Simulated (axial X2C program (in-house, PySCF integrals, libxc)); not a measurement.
Run report: FeSi⁻, relativistic diatomic calculation

FeSi⁻, single determinant with Ω = 5/2. Computed at this level: B3LYP, two-component X2C with atomic mean-field Coulomb and Gaunt terms, Fe dyall-acv3z, Si dyall-av3z (cores contracted) (axial X2C program (in-house, PySCF integrals, libxc)).

**Input**
```
{"zs": [26, 14], "q": -1, "bas": ["dyall-acv3z", "dyall-av3z"], "levels": ["PBE0", "HF", "B3LYP"], "cc": true, "r0": 2.32, "thr": -2.0, "nmax": 90, "npts": 10, "nst": 2, "ntry": 6}
```

The line is the task of a batch: nuclear charges, charge, bases, the levels to run, a first guess of the distance and further settings. This report covers B3LYP with spin-orbit coupling. The log is that of the reference distance 2.302 Å.

Launched within a batch (the task file carries these settings):
```bash
python <driver script> task.json out
```

**Output**
```
two-component X2C + atomic mean field  B3LYP
basis functions 186  fitting functions 1001  grid points 5080
iter        total energy     max residual
   1      -1562.444930260     4.81e-02
   2      -1562.447168363     3.06e-03
   3      -1562.447338384     6.64e-03
   4      -1562.447489100     2.42e-03
   5      -1562.447525799     1.94e-03
   6      -1562.447558915     7.31e-04
   7      -1562.447565432     2.41e-04
   8      -1562.447567975     1.56e-04
   9      -1562.447568776     7.27e-05
  10      -1562.447569253     6.47e-05
  11      -1562.447569442     2.63e-05
  12      -1562.447569453     6.97e-06
  13      -1562.447569454     2.16e-06
converged
one-electron -2334.36943771  Coulomb 765.97595389  exact exchange -15.05681212  xc functional -62.28919214  nuclear repulsion 83.67528444  atomic mean-field constant -0.38336582
```

**The points of the curve**

| R (Å) | E (hartree) | dipole (D; origin at the first atom, positive when the second is positive) | highest filled (eV) | lowest empty (eV) |
| --- | --- | --- | --- | --- |
| 2.164 | −1562.446207 | −5.64 | 0.32 | 1.71 |
| 2.233 | −1562.447529 | −5.87 | 0.26 | 1.70 |
| 2.302 | −1562.447569 | −6.08 | 0.19 | 1.70 |
| 2.383 | −1562.446422 | −6.32 | 0.15 | 1.69 |
| 2.463 | −1562.444372 | −6.55 | 0.14 | 1.69 |

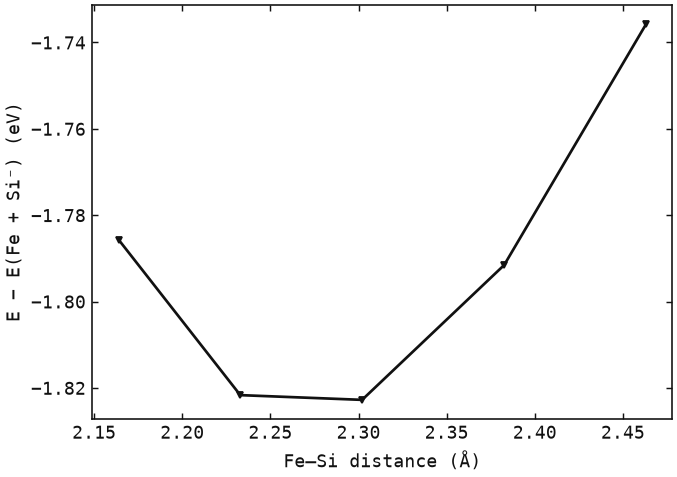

**Figure 1.** Energy at 5 bond lengths, for one set of occupations held fixed; the line joins the points. A polynomial of degree 3 through 5 points gives rₑ = 2.269 Å, ωₑ = 302.0 cm⁻¹ and Bₑ = 0.1756 cm⁻¹. The minimum lies 1.83 eV below Fe + Si⁻, each computed as one determinant at the same level.

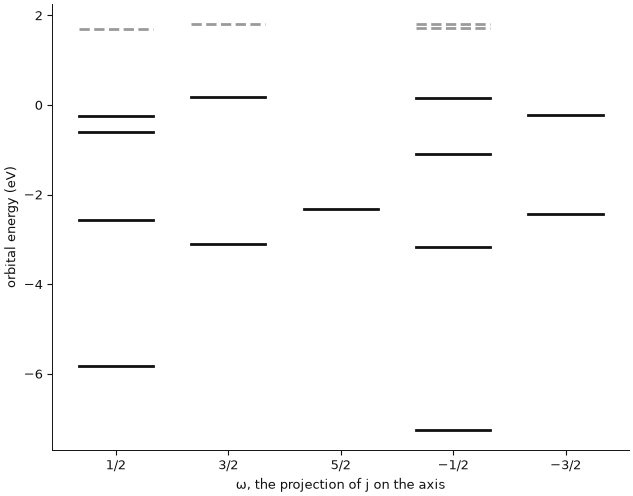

**Figure 2.** Orbital energies near the frontier at 2.30 Å, filled (solid) and empty (dashed). The highest filled spinor (3/2; 99 % Fe d) lies at 0.19 eV, the lowest empty one (1/2; 71 % Fe p, 25 % Fe s) at 1.70 eV. A filled level above zero is held only by the finite basis .

**Results in brief**

- outcome: converged; a filled level lies above zero
- bond length rₑ: 2.269 Å
- ωₑ: 302.0 cm⁻¹
- energy at the minimum: −1562.44769 hartree
- depth below the fragments: 1.83 eV
- hardware: 1 thread of Intel Xeon @ 2.80GHz (Skylake/Cascade Lake), 24 GiB of memory available, shared host
- wall time: 13 s
- peak memory: 0.79 GiB

**Remarks**

The highest filled level (B3LYP, up to 0.32 eV) lies above zero. That is common for anions, where the functional's self-interaction leaves the outer electrons unbound; only the finite basis holds them, so such levels depend on it. Limits: 5 of the 10 points asked for were kept.
